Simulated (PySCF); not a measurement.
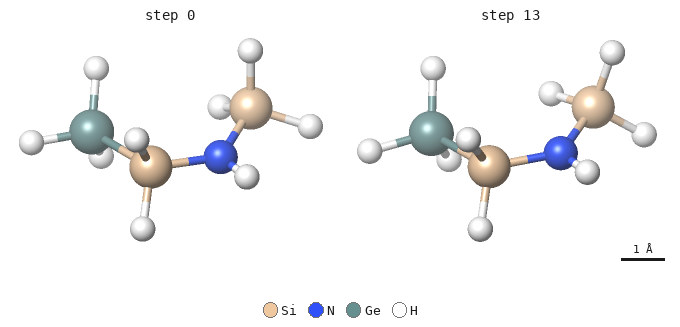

The structure of GeSi₂NH₉ before (left) and after (right) a relaxation, at one scale.

Style: ball-and-stick. Shown from a free direction.

The start comes from GFN2-xTB. Its atoms were then displaced at random by about 0.01 Å.

These are results of PBE0-D3(BJ)/def2-SVP geometry optimisation, gas phase in PySCF, not measurements. 

Question: Describe what moved and what it gained.

Answer: The atom that moves furthest after the best rigid fit is an H atom (0.52 Å). Largest moves by element: H 0.52 Å, N 0.14 Å, Ge 0.09 Å, Si 0.06 Å. Among the contacts that change: Ge–H 1.465 → 1.542 Å, H–Si 1.446 → 1.501 Å, N–Si 1.704 → 1.740 Å, H–N 0.985 → 1.018 Å. Bond angles that change, for instance: H–Ge–H 103.0° → 108.6°, Si–Ge–H 113.2° → 108.1°, H–Ge–H 103.3° → 108.3°. Among other motions, groups turn about N–Si by about 25°. Over 13 geometry steps the energy falls by 5.88 kcal/mol. Cost: 95 s on 1 thread of Arm Neoverse V2, on a shared host.
